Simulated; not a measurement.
## 1T-MnSTe monolayer in a perpendicular field

Wanted: the out-of-plane response of the 1T-MnSTe monolayer. A positive field points along +c.

Main program and level: unnamed code; plane-wave DFT, PBE-D3(BJ), built-in PAW.

## Step 1: The starting structure

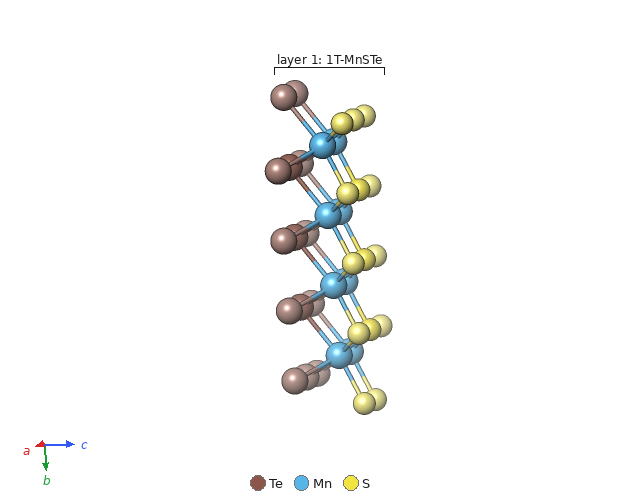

The starting structure, seen from the side, with the c axis across the page (tellurium brown, manganese blue, sulfur yellow). 1×3×1 cells are drawn. Some periodic images of atoms are drawn too.

The cell holds 3 atoms: 1 Te, 1 Mn and 1 S. Its edges and angles: a = 3.555 Å, b = 3.555 Å, c = 36.561 Å, α = 90.0°, β = 90.0°, γ = 120.0°. Vacuum lies along c.

## Step 2: Relaxation

The starting cell is a guess, so the in-plane lattice and the atoms are relaxed first, with the slab cut off from its images along the normal.

input.yaml

```yaml
crystal:
  lattice:
    - [3.555203, 0.0, 0.0]
    - [-1.7776015, 3.0788961136, 0.0]
    - [0.0, 0.0, 36.56115002]
  atoms:
    - { symbol: Te, position: [0.6666666667, 0.3333333333, 0.4622392893] }
    - { symbol: Mn, position: [0.0, 0.0, 0.5081265313], spin: 4.0 }
    - { symbol: S, position: [0.3333333333, 0.6666666667, 0.5377607107] }
  periodic: [true, true, false]
magnetization:
  spin_polarized: true
kpoints:
  mp_grid: { grid: [12, 12, 1] }
hamiltonian:
  xc: pbe
  dispersion: d3bj
scf:
  occupations: { method: fermi_dirac, width: 0.05 }
  convergence: { dr2_threshold: 1.0e-09 }
relax:
  f_tol: 0.004
  max_steps: 90
  cell: {}
output:
  write_potential: true
  write_density: true
  volumetric_format: npy
```

Launch:

```console
$ dft run input.yaml --threads 2 --pin off --max-ram 3072MiB --backend cpu --events-out ev --progress --plain --runs-dir out
```

Numbers of over 12 decimals in the logs are rounded to 6 here.

The log of the run:

```text
Warning: relax.cell: scf.convergence.dr2_threshold = 1e-9 eV is looser than the 1.84222056615e-10 eV advised for a relaxation that steers and ends on the stress (1e-10 eV for each atom of the cell: 3, times the square of relax.cell.stress_2d_tol = 0.05 N/m over 12.8 Å (the atoms' height at the walk's start and 5 Å past either face), 3.918e-2 GPa, over a crystal's default 0.05). What an SCF threshold leaves in a stress goes as its square root, and in the free energy as the threshold itself, and one threshold admits the most on a small cell: [figures from the program's tests cut] Set scf.convergence.dr2_threshold to 1.84222056615e-10 eV or tighter. [rest of the remark cut]
Engine: dft, x86_64-unknown-linux-gnu
Pseudopotentials: kind: paw
Pseudopotential: Te, paw, valence charge 16, recommended cutoff 420 eV (normal), Te.paw
Pseudopotential: Mn, paw, valence charge 15, recommended cutoff 420 eV (normal), Mn.paw
Pseudopotential: S, paw, valence charge 6, recommended cutoff 420 eV (normal), S.paw
Functional definition: PBE
  parameter kappa = 0.804
  parameter beta = 0.066725
  exchange = pbe_x(kappa = kappa, mu = beta*pi^2/3)
  correlation = pbe_c(beta = beta)
Crystal: 3 atoms, lattice volume = 400.202 Å³
Basis set: ecut = 420 eV, 7725 PW (Γ), exchange–correlation on 48×48×500 points (8 copies of the dense FFT grid, shifted against one another)
Bands: 25, of which v1, the nominal top of the filled ones, is band 19 counted from 1 (18 counted from 0)
Symmetry: 6 space group operations
Space group: P3m1 (ITA 156), of the structure as read, at distance tolerance 7.4e-5 Å
Magnetic group: BNS 156.49 (UNI 1279), of the structure as read, at distance tolerance 7.4e-5 Å
k-points: 19 of 144 (time reversal used)
Non-local potential: Te, projectors of the file, l = 0: 2, l = 1: 2, l = 2: 2, l = 3: 2
Non-local potential: Mn, projectors of the file, l = 0: 3, l = 1: 2, l = 2: 3, l = 3: 1
Non-local potential: S, projectors of the file, l = 0: 2, l = 1: 2, l = 2: 2
PAW form: soft (Blöchl's): semilocal exchange-correlation on the pseudo side does not see the compensation charge
PAW one-centre angular grid: Te, 590 points (default); XC on 64 Gauss nodes
PAW one-centre angular grid: Mn, 590 points (default); XC on 64 Gauss nodes
PAW one-centre angular grid: S, 110 points (default); XC on 64 Gauss nodes
Initial density: superposition of atomic densities (neutral atoms: chi_scale 0, normalization atom)
Starting moments: Σ|m| = 4 μB on 1 of 3 sites
Initial wavefunctions: pseudopotential atomic-orbital guess
Functional: x = pbe(κ = 0.804, μ = 0.219515), c = pbe(β = 0.066725)
SCF iter   1: F=—  HF=-11782.561304 eV  |F-HF|=—  |Δ(HF+E_count)|=         —  Δρ=1.24e-2 (↑1.24e-2 ↓8.49e-3)  dr2=3.19e0  dr2_m=1.98e-1  M=3.205 μB ∫|m|=3.943 μB  β_m=0.30  ethr=3.10e-3  ⟨swp⟩=18.2  Hψ=8412  notcnv=0
Mixer restart at iter 1: flushing history
preconditioner: auto → LDOS  [metal: Δε(μ)=0.097 eV  Ē_g=8.947 eV  σ=0.050 eV  W_gap=0.40  n_scr=20 (ndim 8)  ℏωp=8.1 eV  f_vac=0.806  D(μ)=0.77/eV (n_scr^D=6)]
spin=Collinear: LDOS preconditioning applied to the charge; magnetization (m = ρ↑ − ρ↓) channel mixes plain (no charge-response kernel on spin).
SCF iter   2: F=—  HF=-11782.313136 eV  |F-HF|=—  |Δ(HF+E_count)|=   2.48e-1  Δρ=8.31e-3 (↑8.31e-3 ↓6.06e-3)  dr2=4.63e-1  dr2_m=1.27e-1  M=3.139 μB ∫|m|=3.867 μB  β_m=0.45  ethr=3.10e-3  ⟨swp⟩=3.6  Hψ=1628  notcnv=0  defer=57
SCF iter   3: F=—  HF=-11782.509832 eV  |F-HF|=—  |Δ(HF+E_count)|=   1.97e-1  Δρ=4.10e-3 (↑3.55e-3 ↓4.10e-3)  dr2=1.86e-2  dr2_m=4.84e-2  M=3.080 μB ∫|m|=3.729 μB  β_m=0.71  ethr=1.25e-3  ⟨swp⟩=4.1  Hψ=1911  notcnv=0  defer=58
SCF iter   4: F=—  HF=-11782.680597 eV  |F-HF|=—  |Δ(HF+E_count)|=         —  Δρ=5.50e-3 (↑5.50e-3 ↓4.17e-3)  dr2=1.48e-2  dr2_m=8.44e-2  M=3.014 μB ∫|m|=3.442 μB  β_m=0.71  ethr=5.03e-5  ⟨swp⟩=4.7  Hψ=2756  notcnv=0  defer=36
SCF iter   5: F=—  HF=-11782.679889 eV  |F-HF|=—  |Δ(HF+E_count)|=   7.07e-4  Δρ=1.36e-3 (↑1.36e-3 ↓1.33e-3)  dr2=1.14e-2  dr2_m=6.16e-3  M=3.003 μB ∫|m|=3.368 μB  β_m=0.81  ethr=4.01e-5  ⟨swp⟩=3.6  Hψ=2236  notcnv=0  defer=35
SCF iter   6: F=—  HF=-11782.679190 eV  |F-HF|=—  |Δ(HF+E_count)|=   6.99e-4  Δρ=4.58e-4 (↑4.58e-4 ↓1.76e-4)  dr2=1.45e-3  dr2_m=2.03e-4  M=3.000 μB ∫|m|=3.336 μB  β_m=0.79  ethr=3.07e-5  ⟨swp⟩=3.2  Hψ=1669  notcnv=0  defer=35
SCF iter   7: F=—  HF=-11782.679378 eV  |F-HF|=—  |Δ(HF+E_count)|=   1.87e-4  Δρ=1.31e-4 (↑1.31e-4 ↓9.75e-5)  dr2=1.30e-4  dr2_m=7.99e-6  M=3.000 μB ∫|m|=3.334 μB  β_m=0.70  ethr=3.91e-6  ⟨swp⟩=3.1  Hψ=2117  notcnv=0  defer=32
SCF iter   8: F=—  HF=-11782.679362 eV  |F-HF|=—  |Δ(HF+E_count)|=   1.52e-5  Δρ=3.85e-5 (↑3.85e-5 ↓2.55e-5)  dr2=3.75e-6  dr2_m=2.42e-6  M=3.001 μB ∫|m|=3.333 μB  β_m=0.85  ethr=3.50e-7  ⟨swp⟩=3.7  Hψ=2024  notcnv=0  defer=30
SCF iter   9: F=—  HF=-11782.679379 eV  |F-HF|=—  |Δ(HF+E_count)|=   1.67e-5  Δρ=7.23e-6 (↑6.95e-6 ↓7.23e-6)  dr2=4.29e-7  dr2_m=7.68e-8  M=3.001 μB ∫|m|=3.333 μB  β_m=0.86  ethr=1.01e-8  ⟨swp⟩=3.8  Hψ=2158  notcnv=0  defer=30
SCF iter  10: F=—  HF=-11782.679380 eV  |F-HF|=—  |Δ(HF+E_count)|=   8.62e-7  Δρ=2.97e-6 (↑2.86e-6 ↓2.97e-6)  dr2=3.94e-8  dr2_m=2.53e-8  M=3.001 μB ∫|m|=3.333 μB  β_m=0.82  ethr=1.16e-9  ⟨swp⟩=3.1  Hψ=1935  notcnv=0  defer=30
SCF iter  11: F=—  HF=-11782.679380 eV  |F-HF|=—  |Δ(HF+E_count)|=   3.00e-8  Δρ=6.21e-7 (↑6.13e-7 ↓6.21e-7)  dr2=9.35e-9  dr2_m=5.59e-10  M=3.001 μB ∫|m|=3.333 μB  β_m=0.73  ethr=1.06e-10  ⟨swp⟩=3.3  Hψ=1932  notcnv=0  defer=30
SCF iter  12: F=-11782.679380 eV  HF=-11782.679380 eV  |F-HF|=1.50e-9  |Δ(HF+E_count)|=   1.82e-9  Δρ=2.62e-7 (↑2.62e-7 ↓2.00e-7)  dr2=3.49e-10  dr2_m=1.27e-10  M=3.001 μB ∫|m|=3.333 μB  ethr=2.70e-12  ⟨swp⟩=9.2  Hψ=7161  notcnv=0
WARN: dispersion: an atom stands within reach of a switch of its C6 between two reference coordination numbers of its element: through that C6 alone, e_disp changes by 0.025 eV or more while the distances to its neighbours run over a stretch of 0.05 Å that contains this geometry (sites counted from 0 in the run's list of atoms or, in a supercell that it derives, in that cell's: here a list of 3) — site 1 (Mn): coordination number 5.946 (about 5.78 to 6.11 with every neighbour 0.05 Å farther or nearer), switch near 5.763 between the references 9.885 (weight 1.00) and 1.641 (weight 0.00), e_disp changing by some 0.04 eV. [rest of the remark cut]
SCF 1 converged in 12 iterations: F = -11782.679380 eV  dr2 = 3.49e-10
[...]
relax step   5: F+E_penalty+E_count = -11782.71516570 eV  Δ(F+E_penalty+E_count) = -6.043e-4 eV  max|allowed force component| = 3.360e-2 eV/Å  Δτ_max = 0.0059 Å  P = -0.045 N/m  Ω = 383.327 Å³  energy of the carried Pulay correction = +5.039e-4 eV  fix = [c, alpha, beta]  reactions: c -0.000 N/m  (9 SCF iters, accepted)
[...]
relax step   6: F+E_penalty+E_count = -11782.71525359 eV  Δ(F+E_penalty+E_count) = -8.789e-5 eV  max|allowed force component| = 1.620e-3 eV/Å  Δτ_max = 0.0021 Å  P = -0.002 N/m  Ω = 382.751 Å³  energy of the carried Pulay correction = +5.214e-4 eV  fix = [c, alpha, beta]  reactions: c -0.000 N/m  (7 SCF iters, accepted)
Initial wavefunctions: pseudopotential atomic-orbital guess (no wavefunctions were taken with the density)
iter 1 solved again at ethr=1.11e-6 eV; its pass at ethr=3.10e-3 eV (dr2=4.12e-4 eV) is discarded
SCF iter   1: F=—  HF=-11782.714748 eV  |F-HF|=—  |Δ(HF+E_count)|=         —  Δρ=1.58e-5 (↑1.03e-5 ↓1.58e-5)  dr2=1.50e-6  dr2_m=1.25e-7  M=2.922 μB ∫|m|=3.244 μB  β_m=0.65  ethr=1.11e-6  ⟨swp⟩=4.8  Hψ=11588  notcnv=0
eigensolver tolerance schedule: the retry pair's looser diagonalisation over-reported the residual by 273.02 of it (diagonalisation noise at 0.11 of the residual, at the tolerance the schedule requests for it); recorded, not acted on — ethr = c·dr2/N_el stays at c = 1.0e-1
preconditioner: auto → LDOS  [metal: Δε(μ)=0.071 eV  Ē_g=8.281 eV  σ=0.050 eV  W_gap=0.32  n_scr=16 (ndim 8)  ℏωp=8.3 eV  f_vac=0.806  D(μ)=1.14/eV (n_scr^D=8)]
spin=Collinear: LDOS preconditioning applied to the charge; magnetization (m = ρ↑ − ρ↓) channel mixes plain (no charge-response kernel on spin).
SCF iter   2: F=—  HF=-11782.714728 eV  |F-HF|=—  |Δ(HF+E_count)|=   2.06e-5  Δρ=1.20e-5 (↑1.20e-5 ↓5.16e-6)  dr2=6.52e-7  dr2_m=1.16e-7  M=2.922 μB ∫|m|=3.243 μB  β_m=0.57  ethr=4.06e-9  ⟨swp⟩=3.9  Hψ=2262  notcnv=0
SCF iter   3: F=—  HF=-11782.714727 eV  |F-HF|=—  |Δ(HF+E_count)|=   8.71e-8  Δρ=2.92e-6 (↑2.92e-6 ↓2.54e-6)  dr2=7.14e-8  dr2_m=1.77e-8  M=2.922 μB ∫|m|=3.243 μB  β_m=0.60  ethr=1.76e-9  ⟨swp⟩=3.2  Hψ=1680  notcnv=0
SCF iter   4: F=—  HF=-11782.714728 eV  |F-HF|=—  |Δ(HF+E_count)|=   1.42e-7  Δρ=1.85e-6 (↑1.85e-6 ↓1.13e-6)  dr2=1.72e-8  dr2_m=6.70e-9  M=2.922 μB ∫|m|=3.243 μB  β_m=0.60  ethr=1.93e-10  ⟨swp⟩=3.3  Hψ=1896  notcnv=0
SCF iter   5: F=—  HF=-11782.714728 eV  |F-HF|=—  |Δ(HF+E_count)|=   5.50e-8  Δρ=5.45e-7 (↑5.45e-7 ↓3.69e-7)  dr2=5.54e-10  dr2_m=6.95e-10  M=2.922 μB ∫|m|=3.243 μB  β_m=0.67  ethr=4.65e-11  ⟨swp⟩=2.5  Hψ=1511  notcnv=0
SCF iter   6: F=—  HF=-11782.714728 eV  |F-HF|=—  |Δ(HF+E_count)|=   1.28e-8  Δρ=2.22e-7 (↑2.05e-7 ↓2.22e-7)  dr2=1.17e-9  dr2_m=4.72e-12  M=2.922 μB ∫|m|=3.243 μB  β_m=0.56  ethr=1.50e-12  ⟨swp⟩=3.3  Hψ=2090  notcnv=0
iter 7 met the thresholds in force, and the SCF goes on: an eigenvalue changes by 1.61 meV, over its tolerance of 0.05 meV (output.eigenvalues, Limitations)
SCF iter   7: F=-11782.714728 eV  HF=-11782.714728 eV  |F-HF|=4.29e-10  |Δ(HF+E_count)|=  1.11e-10  Δρ=5.59e-8 (↑2.31e-8 ↓5.59e-8)  dr2=3.63e-11  dr2_m=1.86e-12  M=2.922 μB ∫|m|=3.243 μB  β_m=0.75  ethr=1.50e-12  ⟨swp⟩=12.2  Hψ=6691  notcnv=0
SCF iter   8: F=-11782.714728 eV  HF=-11782.714728 eV  |F-HF|=5.46e-11  |Δ(HF+E_count)|=  4.58e-10  Δρ=2.03e-8 (↑2.03e-8 ↓1.00e-8)  dr2=5.23e-12  dr2_m=1.30e-13  M=2.922 μB ∫|m|=3.243 μB  ethr=1.00e-12  ⟨swp⟩=7.4  Hψ=5037  notcnv=0
SCF 7 converged in 8 iterations: F = -11782.714728 eV  dr2 = 5.23e-12
relax step   7: F+E_penalty+E_count = -11782.71472766 eV  Δ(F+E_penalty+E_count) = +5.259e-4 eV  max|allowed force component| = 1.589e-3 eV/Å  Δτ_max = 0.0000 Å  P = -0.002 N/m  Ω = 382.751 Å³  fix = [c, alpha, beta]  reactions: c -0.000 N/m  stress off target by 1.99e-3 N/m on what of the cell is left free  SCF on the basis re-selected at this cell (its energy is not comparable with the rows above)  (8 SCF iters)
basis re-selected at this cell: Δ(F+E_penalty+E_count) = +5.259e-4 eV, ΔP = +0.000 N/m vs the last step (what re-selecting the basis moved, of the pressure what is left beyond the Pulay correction that the steps carried, after the strain that the cell walked since its last selection, with what the two solves' SCF thresholds leave and, on support functions, any second-order correction that the steps lacked; it is no m [...]
WARN: The output density's exchange-correlation potential varies sharply where the density is thin. Do not read a vacuum level from v_tot or v_xc, or from such a field of the output density. On a cell that repeats whose density bears no net charge and no dipole along the vacuum's axis use v_es (v_loc + v_h of the components); under efield.dipole_correction with no amplitude use v_es + v_field, which holds any externa [...]
SCF converged after 8 iterations
an eigenvalue changed by more than its tolerance at an iteration that met the thresholds in force, so the SCF went on 1 time: the last check found none over its tolerance
Magnetization: 2.9218 μB (19.9609 up, 17.0391 down)
Absolute magnetization: 3.2442 μB (∫|ρ↑−ρ↓|, with the PAW one-centre terms)
Spin contamination: 0.1371 ħ² per cell (⟨S²⟩ above its minimum at these occupations)
Per-site moments (μB) at R_I (Å): [(-0.060936, 1.103230), (2.729658, 0.957201), (0.00062568, 0.957201)]
Free energy (F): -11782.714728 eV
Harris-Foulkes:  -11782.714728 eV  (|F-HF|=5.46e-11)
Internal energy: -11782.704448 eV  (E = F + TS)
E sigma→0 (E₀):  -11782.709588 eV
Entropy (-TS):   -0.010280 eV (-3.427 meV/atom)
Fermi energy:    -4.852220 eV
--- Per-component energies (eV) ---
  E_band       = -1098.311937
  E_kinetic    = 590.936096
  E_local      = -95043.396007  (includes V_loc(G=0)·N_el)
  E_nonlocal   = -38.106652
  E_hartree    = 47206.767341
  E_xc         = -334.651147
  E_vxc        = -336.482047  (∫ρ·V_xc dr)
  E_paw        = -6563.702944  (= ΣΔE_a)
  E_vpaw       = -684.798120  (= ΣTr[D̂ρ^β])
  E_aug_tail   = -0.000176  (compensation charges beyond the density's cutoff)
  E_ewald      = 42400.213233
  E_disp       = -0.764192  (pairwise vdW)
  E_smearing   = -0.010280  (= −TS)
  E_closure    = -0.000000  (closes the sum)
  Σ components = -11782.714728   (vs F -11782.714728, Δ=0.00e0)
--- Forces (eV/Å), atoms counted from 1 ---
  atom   1  Te     0.00000000     0.00000000    -0.00158931
  atom   2  Mn     0.00000000    -0.00000000     0.00143122
  atom   3  S      0.00000000    -0.00000000     0.00015851
  max |Σ_I F_I| component: 4.15e-7 eV/Å
--- 2D stress c σ (N/m, compression-positive) ---
       -0.001990      -0.000000       0.000000
       -0.000000      -0.001990       0.000000
        0.000000       0.000000      -0.000000
  P = ½ c Tr σ = -0.0020 N/m
--- Band table (eV; the first three rows and the last of 38) ---
  k-point 0 ↑: bands = [... 15 lower, -7.5324, -7.5324, -5.8794, -4.3728, -4.3728, -2.4360, -2.4360, -1.2639, ... 2 higher]
  k-point 1 ↑: bands = [... 15 lower, -7.5663, -7.5169, -5.9114, -4.6850, -4.4600, -3.0728, -2.5811, -1.1340, ... 2 higher]
  k-point 2 ↑: bands = [... 15 lower, -7.6408, -7.4597, -6.1384, -5.2367, -4.7337, -4.1165, -2.8710, -0.7818, ... 2 higher]
  k-point 18 ↓: bands = [... 15 lower, -7.4217, -7.2945, -4.1985, -4.1620, -4.1582, -3.3558, -2.5552, 0.1059, ... 2 higher]
  the weakly bound empty levels are not read free of the cell's end (no_gap_told)
--- Relaxed structure (6 steps of the walk, 6 accepted, 1 SCFs on fresh bases) ---
  F+E_penalty+E_count = -11782.71472766 eV   max|allowed force component| = 1.589e-3 eV/Å   (the final SCF, on the basis selected at the relaxed cell)
  cell:  # Å, volume = 382.7512 Å³
    - [3.476827, 0.0, 0]
    - [-1.738413, 3.011020, 0]
    - [0, 0, 36.56115002]
  atoms:
    - { symbol: Te, position: [0.666667, 0.333333, 0.459869] }
    - { symbol: Mn, position: [0, 0, 0.508208] }
    - { symbol: S, position: [0.333333, 0.666667, 0.540049] }
```

Run time: 77 s. Hardware: 2 threads of Intel Xeon 6975P-C (Granite Rapids), shared host; peak memory 0.85 GiB.

Relaxation path:

```
step  energy less that of the first step (eV)  largest force component (eV/Å)  volume (Å³)
   1                                   0.0000                          0.4072       400.20
   2                                  -0.0229                          0.3225       391.06
   3                                  -0.0331                          0.0613       389.23
   4                                  -0.0352                          0.0538       385.63
   5                                  -0.0358                          0.0336       383.33
   6                                  -0.0359                          0.0016       382.75
  7*                                  -0.0353                          0.0016       382.75
```

Relaxation steps marked * repeat the geometry before them on a plane-wave basis chosen anew for their cell, so energy and pressure can jump there.

The run keeps the 6 symmetry operations that it works with, so distortions that break them were not tested.

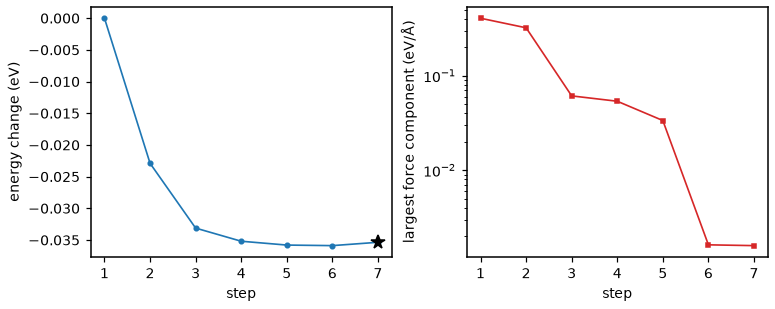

Energy and largest force along the relaxation. Stars mark steps on a basis chosen anew.

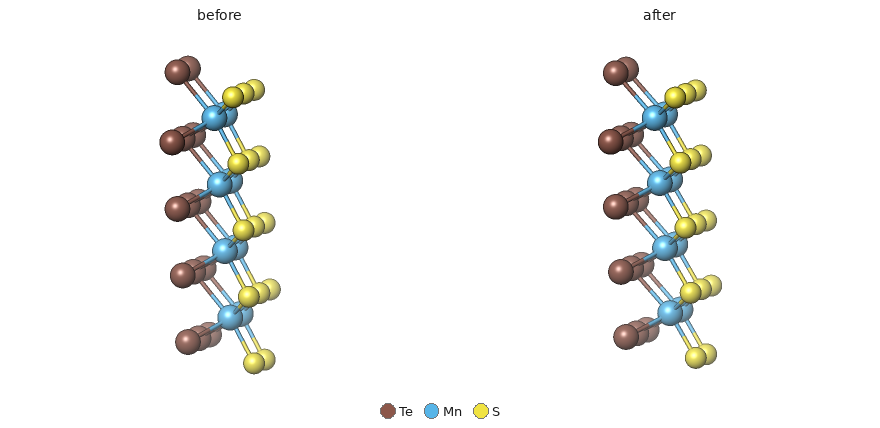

Before and after, at one scale.

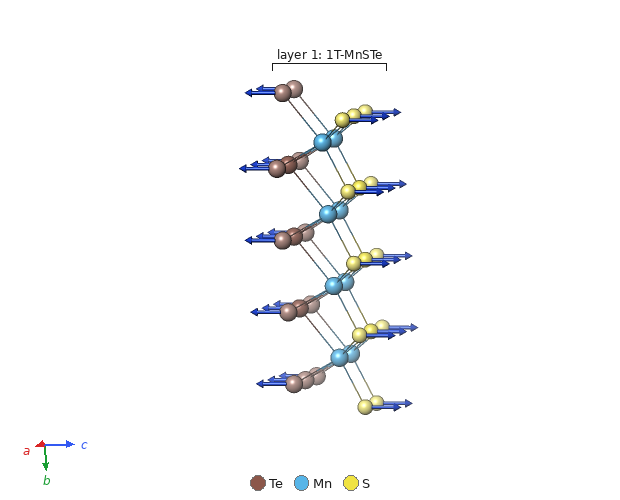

Displacements in the relaxation, exaggerated, measured against the changing cell; the longest in the cell stands for 0.09 Å. 1×3×1 cells are drawn. Some periodic images of atoms are drawn too.

```
cell as run  before  after  change
      a (Å)   3.555  3.477  -2.2 %
      b (Å)   3.555  3.477  -2.2 %
```

The atoms that moved most (Å, along periodic axes as changes of fractional coordinates times the final cell, across vacuum about the mean position):

```
atom     dx     dy      dz  length
 Te1  0.000  0.000  -0.087   0.087
  S3  0.000  0.000   0.084   0.084
```

Final coordinates:

```xyz
3
Lattice="3.4768 0.0000 0.0000 -1.7384 3.0110 0.0000 0.0000 0.0000 36.5612" Properties=species:S:1:pos:R:3
Te    1.7384    1.0037   16.8133
Mn    0.0000    0.0000   18.5807
S     0.0000    2.0073   19.7448
```

This step gave:

| Quantity | Value |
| --- | --- |
| energy at zero smearing | -11782.7096 eV |
| total moment | 2.922 μB |
| site moments | -0.06094, 2.730, 6.26e-4 μB |

Site moment by atom:

```
atom  site moment (μB)
 Te1             -0.06
 Mn2              2.73
  S3              0.00
```

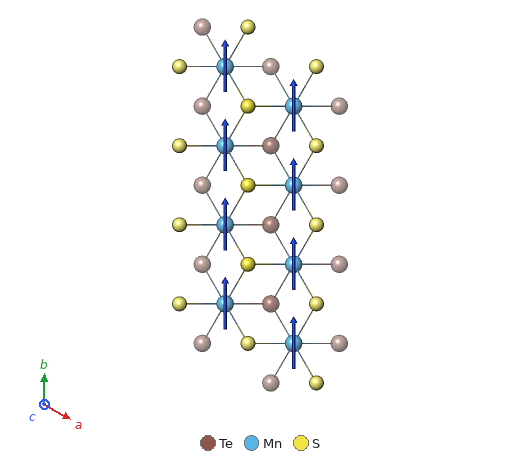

Site moment as arrows, the longest 2.73 μB. Up and down stand for the sign. Arrows give size and sign along the axis of quantisation, drawn up and down the page. 1×3×1 cells are drawn. Some periodic images of atoms are drawn too.

The lattice constant a goes from 3.555 to 3.477 Å.

(Part 1 of 3 ends here.)

[Logs are printed without paths, hosts, clocks, repeated set-up lines and the standing remarks that a program may print on its own settings, such as how far it seeks lower states.]

[Hosts, paths, dates, database ids (printed as entryN), source tags and the programs' standing remarks are cut or masked in the printed files.]

[Maps of the electrostatic potential energy from the program leave out the sawtooth potential of an applied field or a dipole correction, so their vacuum need not be flat; planar profiles and work functions include it.]
